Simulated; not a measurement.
## C4H14N2Si: geometry relaxation (part 1 of 2)

The run: geometry relaxation of C4H14N2Si. Method and program: RKS PBE-D4/6-31G.

It belongs to a series of runs on one base structure; here: start relaxed. Figures and captions count atoms from 1; the log counts them from 0 in places.

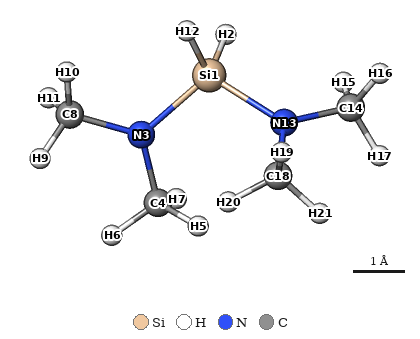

*The input geometry (ball-and-stick view, seen at a tilt; atoms are numbered from 1 in the order of the input).*

**Summary**

| quantity | value |
| --- | --- |
| outcome | converged |
| total energy | −15217.4567 eV |
| mean-field energy | −15216.9585 eV |
| largest force (length of the vector) at the end | 0.019 eV/Å |
| hardware | 2 threads of Arm Neoverse V1, 24 GiB of memory available, shared host |
| wall time | 49 s (CPU time 95 s) |
| peak memory | 0.19 GiB |

**Input file**
```yaml
crystal:
  periodic: [false, false, false]
  atoms:
    - { symbol: Si, position_ang: [0.0, 0.0, 0.0] }
    - { symbol: H, position_ang: [0.0, 0.0, 1.46] }
    - { symbol: "N", position_ang: [1.7163, 0.0, -0.6061] }
    - { symbol: C, position_ang: [2.4072, -1.273, -0.8567] }
    - { symbol: H, position_ang: [1.7433, -1.947, -1.4373] }
    - { symbol: H, position_ang: [3.3364, -1.083, -1.4334] }
    - { symbol: H, position_ang: [2.6645, -1.7518, 0.1112] }
    - { symbol: C, position_ang: [2.4114, 1.273, -0.8449] }
    - { symbol: H, position_ang: [3.0382, 1.1875, -1.757] }
    - { symbol: H, position_ang: [1.6647, 2.0824, -0.9844] }
    - { symbol: H, position_ang: [3.0569, 1.5118, 0.0259] }
    - { symbol: H, position_ang: [-0.6877, 1.1914, -0.4862] }
    - { symbol: "N", position_ang: [-0.8572, -1.4851, -0.6061] }
    - { symbol: C, position_ang: [-1.5991, -2.3398, 0.332] }
    - { symbol: H, position_ang: [-1.2218, -2.1735, 1.3626] }
    - { symbol: H, position_ang: [-2.6791, -2.0872, 0.2887] }
    - { symbol: H, position_ang: [-1.4574, -3.4051, 0.0541] }
    - { symbol: C, position_ang: [-0.8082, -1.8308, -2.034] }
    - { symbol: H, position_ang: [-1.6103, -1.2865, -2.5747] }
    - { symbol: H, position_ang: [0.1794, -1.5432, -2.4511] }
    - { symbol: H, position_ang: [-0.9565, -2.9241, -2.1559] }
basis:
  gaussian: { orbitals: "6-31G" }
hamiltonian:
  xc: pbe
  dispersion: d4
relax:
  f_tol: 0.02
  max_steps: 40
```

Launch command:
```bash
dft run input.yaml --threads 2 --pin off --max-ram 3072MiB --backend cpu --events-out ev --progress --plain --runs-dir out
```

**Output**
```
The last accepted step is kept in [file] (removed where the run ends without a failure and the disk answers)
Engine: dft, aarch64-unknown-linux-gnu
Functional definition: PBE
  parameter kappa = 0.804
  parameter beta = 0.06672455060314922
  exchange = pbe_x(kappa = kappa, mu = beta*pi^2/3)
  correlation = pbe_c(beta = beta)
1470 factors; integrals over basis functions are off by at most 1.5e-4 eV
mean field evaluation 1: about -15200.0607 eV, gradient 8.2e1 eV
mean field evaluation 2: about -15142.1058 eV, gradient 1.7e2 eV
mean field evaluation 4: about -15216.1181 eV, gradient 1.2e1 eV
mean field evaluation 8: about -15216.4217 eV, gradient 3.8e-1 eV
mean field evaluation 16: about -15216.4221 eV, gradient 3.6e-5 eV
mean field -15216.42208936 eV, -559.1931977228 hartree, gradient 3.6e-5 eV, S^2 0.000000; 0 other end points of the search recorded, 0 dependent functions left out
the calculation of the forces begins
reference -15216.42212380 eV, -559.1931989882 hartree; 33, 33 occupied and 62, 62 virtual orbitals, 1470 factors
relax step   1: F+E_penalty+E_count = -15216.92251659 eV  Δ(F+E_penalty+E_count) = +0.000e0 eV  max|allowed force component| = 1.593e0 eV/Å  Δτ_max = 0.0000 Å  (26 SCF iters, accepted)
these checks for a lower state are left out or cut short: starts, cluster_reference, orbital_swaps, neighbouring_geometries, increment
1470 factors; integrals over basis functions are off by at most 1.5e-4 eV
mean field -15216.76580695 eV, -559.2058291109 hartree, gradient 2.1e-5 eV, S^2 0.000000; 0 other end points of the search recorded, 0 dependent functions left out
the calculation of the forces begins
reference -15216.76584140 eV, -559.2058303772 hartree; 33, 33 occupied and 62, 62 virtual orbitals, 1470 factors
relax step   2: F+E_penalty+E_count = -15217.26190772 eV  Δ(F+E_penalty+E_count) = -3.394e-1 eV  max|allowed force component| = 6.289e-1 eV/Å  Δτ_max = 0.1941 Å  (26 SCF iters, accepted)
these checks for a lower state are left out or cut short: starts, cluster_reference, orbital_swaps, neighbouring_geometries, increment
1470 factors; integrals over basis functions are off by at most 1.5e-4 eV
mean field -15216.84913293 eV, -559.2088912846 hartree, gradient 1.4e-5 eV, S^2 0.000000; 0 other end points of the search recorded, 0 dependent functions left out
the calculation of the forces begins
reference -15216.84916724 eV, -559.2088925451 hartree; 33, 33 occupied and 62, 62 virtual orbitals, 1470 factors
relax step   3: F+E_penalty+E_count = -15217.34700729 eV  Δ(F+E_penalty+E_count) = -8.510e-2 eV  max|allowed force component| = 3.607e-1 eV/Å  Δτ_max = 0.1949 Å  (26 SCF iters, accepted)
these checks for a lower state are left out or cut short: starts, cluster_reference, orbital_swaps, neighbouring_geometries, increment
1470 factors; integrals over basis functions are off by at most 1.5e-4 eV
mean field evaluation 32: about -15216.6625 eV, gradient 6.9e0 eV
mean field -15216.90456189 eV, -559.2109282610 hartree, gradient 1.7e-5 eV, S^2 0.000000; 0 other end points of the search recorded, 0 dependent functions left out
the calculation of the forces begins
reference -15216.90459631 eV, -559.2109295258 hartree; 33, 33 occupied and 62, 62 virtual orbitals, 1470 factors
relax step   4: F+E_penalty+E_count = -15217.40256836 eV  Δ(F+E_penalty+E_count) = -5.556e-2 eV  max|allowed force component| = 3.049e-1 eV/Å  Δτ_max = 0.2000 Å  (25 SCF iters, accepted)
these checks for a lower state are left out or cut short: starts, cluster_reference, orbital_swaps, neighbouring_geometries, increment
1470 factors; integrals over basis functions are off by at most 1.5e-4 eV
mean field -15216.93366553 eV, -559.2119978000 hartree, gradient 8.4e-6 eV, S^2 0.000000; 0 other end points of the search recorded, 0 dependent functions left out
the calculation of the forces begins
reference -15216.93369996 eV, -559.2119990655 hartree; 33, 33 occupied and 62, 62 virtual orbitals, 1470 factors
relax step   5: F+E_penalty+E_count = -15217.43126855 eV  Δ(F+E_penalty+E_count) = -2.870e-2 eV  max|allowed force component| = 1.561e-1 eV/Å  Δτ_max = 0.2000 Å  (25 SCF iters, accepted)
these checks for a lower state are left out or cut short: starts, cluster_reference, orbital_swaps, neighbouring_geometries, increment
1470 factors; integrals over basis functions are off by at most 1.6e-4 eV
mean field -15216.94108178 eV, -559.2122703421 hartree, gradient 9.8e-6 eV, S^2 0.000000; 0 other end points of the search recorded, 0 dependent functions left out
the calculation of the forces begins
reference -15216.94111625 eV, -559.2122716092 hartree; 33, 33 occupied and 62, 62 virtual orbitals, 1470 factors
relax step   6: F+E_penalty+E_count = -15217.43761338 eV  Δ(F+E_penalty+E_count) = -6.345e-3 eV  max|allowed force component| = 3.959e-1 eV/Å  Δτ_max = 0.1950 Å  (25 SCF iters, accepted)
these checks for a lower state are left out or cut short: starts, cluster_reference, orbital_swaps, neighbouring_geometries, increment
1470 factors; integrals over basis functions are off by at most 1.5e-4 eV
mean field -15216.95630662 eV, -559.2128298450 hartree, gradient 4.8e-5 eV, S^2 0.000000; 0 other end points of the search recorded, 0 dependent functions left out
the calculation of the forces begins
reference -15216.95634103 eV, -559.2128311095 hartree; 33, 33 occupied and 62, 62 virtual orbitals, 1470 factors
relax step   7: F+E_penalty+E_count = -15217.45335720 eV  Δ(F+E_penalty+E_count) = -1.574e-2 eV  max|allowed force component| = 4.004e-2 eV/Å  Δτ_max = 0.0680 Å  (24 SCF iters, accepted)
these checks for a lower state are left out or cut short: starts, cluster_reference, orbital_swaps, neighbouring_geometries, increment
1470 factors; integrals over basis functions are off by at most 1.5e-4 eV
mean field -15216.95805093 eV, -559.2128939472 hartree, gradient 4.5e-5 eV, S^2 0.000000; 0 other end points of the search recorded, 0 dependent functions left out
the calculation of the forces begins
reference -15216.95808535 eV, -559.2128952119 hartree; 33, 33 occupied and 62, 62 virtual orbitals, 1470 factors
relax step   8: F+E_penalty+E_count = -15217.45538439 eV  Δ(F+E_penalty+E_count) = -2.027e-3 eV  max|allowed force component| = 1.197e-2 eV/Å  Δτ_max = 0.0556 Å  (24 SCF iters, accepted)
these checks for a lower state are left out or cut short: starts, cluster_reference, orbital_swaps, neighbouring_geometries, increment
1470 factors; integrals over basis functions are off by at most 1.5e-4 eV
mean field evaluation 64: about -15216.9804 eV, gradient 3.7e-2 eV
mean field -15216.95801781 eV, -559.2128927299 hartree, gradient 4.7e-5 eV, S^2 0.000000; 0 other end points of the search recorded, 0 dependent functions left out
the calculation of the forces begins
reference -15216.95805225 eV, -559.2128939955 hartree; 33, 33 occupied and 62, 62 virtual orbitals, 1470 factors
relax step   9: F+E_penalty+E_count = -15217.45608705 eV  Δ(F+E_penalty+E_count) = -7.027e-4 eV  max|allowed force component| = 8.930e-2 eV/Å  Δτ_max = 0.0856 Å  (24 SCF iters, accepted)
these checks for a lower state are left out or cut short: starts, cluster_reference, orbital_swaps, neighbouring_geometries, increment
1470 factors; integrals over basis functions are off by at most 1.5e-4 eV
mean field -15216.95844008 eV, -559.2129082479 hartree, gradient 1.8e-5 eV, S^2 0.000000; 0 other end points of the search recorded, 0 dependent functions left out
the calculation of the forces begins
reference -15216.95847450 eV, -559.2129095130 hartree; 33, 33 occupied and 62, 62 virtual orbitals, 1470 factors
relax step  10: F+E_penalty+E_count = -15217.45665329 eV  Δ(F+E_penalty+E_count) = -5.662e-4 eV  max|allowed force component| = 1.747e-2 eV/Å  Δτ_max = 0.0103 Å  (22 SCF iters, accepted)
```

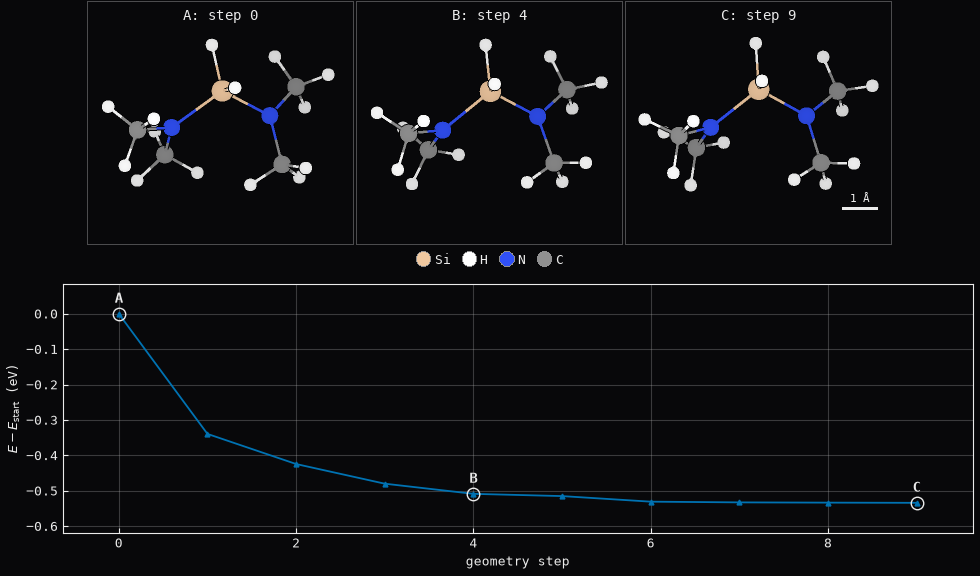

*Frames of the relaxation (ball-and-stick view, seen at a tilt) above the curves, on which the letters mark them (the first geometry is step 0 here and step 1 in the log).*

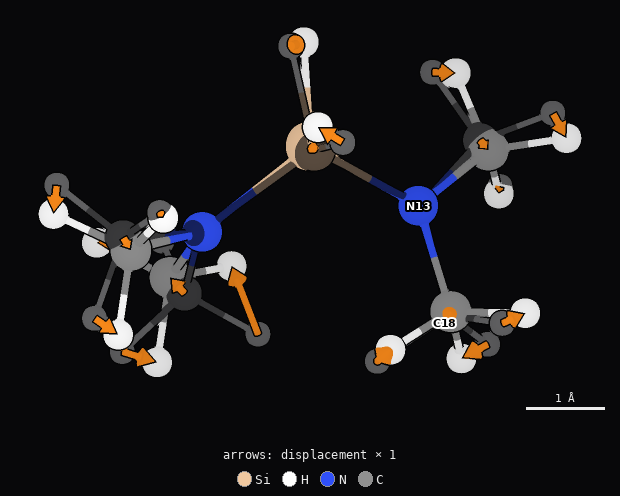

*Start (faint) and end (solid) with the displacements as orange arrows, at true length (ball-and-stick view, seen at a tilt). The two geometries are laid on each other by the best rigid fit.*

The atom that moves furthest after the best rigid fit is H5 (1.11 Å). Largest moves by element: H 1.11 Å, C 0.30 Å, Si 0.13 Å, N 0.06 Å. Among the contacts that change: Si1–H12 1.459 → 1.525 Å, Si1–N13 1.819 → 1.780 Å, N13–C14 1.470 → 1.462 Å, C14–H15 1.110 → 1.103 Å. Among the angles that change: H2–Si1–N3 109.5° → 118.2°, H2–Si1–N13 109.5° → 101.8°, C4–N3–C8 120.0° → 114.9°. Over 9 geometry steps the energy falls by 0.534 eV. Largest force component: 1.6 eV/Å at the start, 0.017 eV/Å at the end. (Atoms are counted from 1 in the order of the input.)

```
1470 factors; integrals over basis functions are off by at most 1.5e-4 eV
mean field -15216.95844008 eV, -559.2129082479 hartree, gradient 1.8e-5 eV, S^2 0.000000; 1 other end points of the search recorded, 0 dependent functions left out
the calculation of the forces begins
reference -15216.95847450 eV, -559.2129095130 hartree; 33, 33 occupied and 62, 62 virtual orbitals, 1470 factors
Total energy: -15217.45668771 eV, -559.2312185107 hartree
Atom 0 at     0.054380    -0.081912     0.094132 Å, force    -0.003980    -0.004061    -0.001605 eV/Å
Atom 1 at    -0.098086    -0.342916     1.589203 Å, force    -0.000778     0.002337     0.000050 eV/Å
Atom 2 at     1.697852    -0.049713    -0.590524 Å, force     0.010434     0.012684    -0.001443 eV/Å
Atom 3 at     2.542572    -1.244976    -0.597376 Å, force     0.011276    -0.012159    -0.006239 eV/Å
Atom 4 at     1.932805    -2.133914    -0.363319 Å, force     0.010430     0.013022    -0.002495 eV/Å
Atom 5 at     2.994719    -1.397627    -1.599826 Å, force    -0.006383    -0.001803     0.017472 eV/Å
Atom 6 at     3.373225    -1.179797     0.139216 Å, force    -0.013903    -0.001741    -0.010802 eV/Å
Atom 7 at     2.369827     1.180751    -1.005356 Å, force     0.004553    -0.006886    -0.001919 eV/Å
Atom 8 at     2.808940     1.066234    -2.018680 Å, force    -0.003273     0.001383     0.006241 eV/Å
Atom 9 at     1.649150     2.014810    -1.035947 Å, force     0.000855    -0.001905     0.000094 eV/Å
Atom 10 at     3.194498     1.465250    -0.316025 Å, force    -0.007720    -0.002842    -0.004606 eV/Å
Atom 11 at    -0.443532     1.323645    -0.225558 Å, force    -0.003338     0.000929     0.006134 eV/Å
Atom 12 at    -0.823678    -1.462098    -0.608615 Å, force    -0.000436    -0.004063     0.000463 eV/Å
Atom 13 at    -1.668297    -2.361694     0.175177 Å, force    -0.000019     0.004516    -0.001020 eV/Å
Atom 14 at    -1.518506    -2.180242     1.252345 Å, force     0.000024    -0.000229     0.000031 eV/Å
Atom 15 at    -2.748735    -2.226607    -0.048122 Å, force     0.000994     0.000071     0.000396 eV/Å
Atom 16 at    -1.415895    -3.422219    -0.034776 Å, force     0.000159     0.000904    -0.000697 eV/Å
Atom 17 at    -0.883800    -1.667642    -2.056745 Å, force    -0.000398    -0.000392     0.001081 eV/Å
Atom 18 at    -1.894654    -1.459334    -2.469212 Å, force     0.002022    -0.000444    -0.001538 eV/Å
Atom 19 at    -0.156200    -1.008390    -2.558338 Å, force     0.000161    -0.000416     0.000654 eV/Å
Atom 20 at    -0.625585    -2.715609    -2.314954 Å, force    -0.000681     0.001098    -0.000250 eV/Å
Dipole moment:     0.057572    -0.102102    -0.103046 e Å
```

**Trajectory as extended XYZ (Å, eV, eV/Å), 10 frames, from step=1 to step=10**
```
21
Properties=species:S:1:pos:R:3:forces:R:3 step=1 energy=-15216.92252
Si    0.0000    0.0000    0.0000    0.9228  -1.5926  -1.3260
H     0.0000    0.0000    1.4600   -0.3712  -0.2321   1.1470
N     1.7163    0.0000   -0.6061   -1.1801   0.3077  -0.4940
C     2.4072   -1.2730   -0.8567   -0.1754   0.4029   0.3535
H     1.7433   -1.9470   -1.4373    0.3754  -0.1034   0.1797
H     3.3364   -1.0830   -1.4334   -0.1526  -0.1040   0.0970
H     2.6645   -1.7518    0.1112    0.2281  -0.2788  -0.2108
C     2.4114    1.2730   -0.8449   -0.0764  -0.6153   0.2109
H     3.0382    1.1875   -1.7570   -0.0042   0.2137   0.0737
H     1.6647    2.0824   -0.9844    0.2303  -0.0556   0.0105
H     3.0569    1.5118    0.0259    0.1583   0.3535  -0.1688
H    -0.6877    1.1914   -0.4862   -0.2281   1.1583  -0.3813
N    -0.8572   -1.4851   -0.6061    1.1454   0.4778   0.8510
C    -1.5991   -2.3398    0.3320    0.0561   0.3054  -0.5150
H    -1.2218   -2.1735    1.3626   -0.1845  -0.1122  -0.1847
H    -2.6791   -2.0872    0.2887   -0.1128  -0.3247   0.2528
H    -1.4574   -3.4051    0.0541   -0.1001   0.0172   0.1700
C    -0.8082   -1.8308   -2.0340   -0.3458   0.2966   0.4922
H    -1.6103   -1.2865   -2.5747    0.0605  -0.2024  -0.3493
H     0.1794   -1.5432   -2.4511   -0.3035  -0.0602  -0.1259
H    -0.9565   -2.9241   -2.1559    0.0577   0.1484  -0.0824
```
